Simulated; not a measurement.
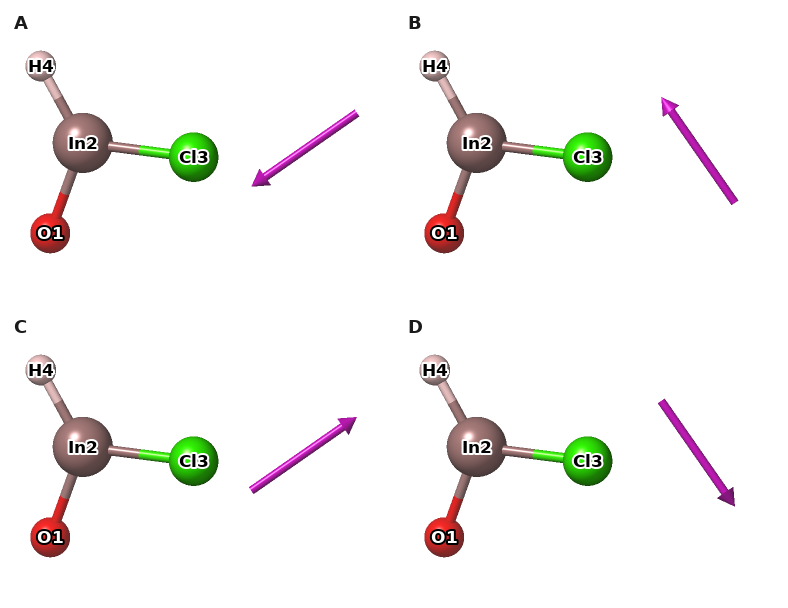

The same molecule four times, each with an arrow. The species is neutral and a spin doublet. Computed geometry: PBE-D4/def2-SVP optimisation. No frequency run is at hand to confirm it as a minimum. Properties computed with UKS PBE-D4/def2-SVP, core potentials on In.

**Which arrow points along the dipole moment, from the negative to the positive end?**

B. The dipole moment is 2.59 D; it points from the side of Cl3 to the side of H4 (the outermost atoms at the two ends).

Timing: the run behind this (4 atoms in its input) needed 9.5 s of wall time on 2 threads of AMD EPYC 7R13. The host was shared with other jobs. The program was a development build.
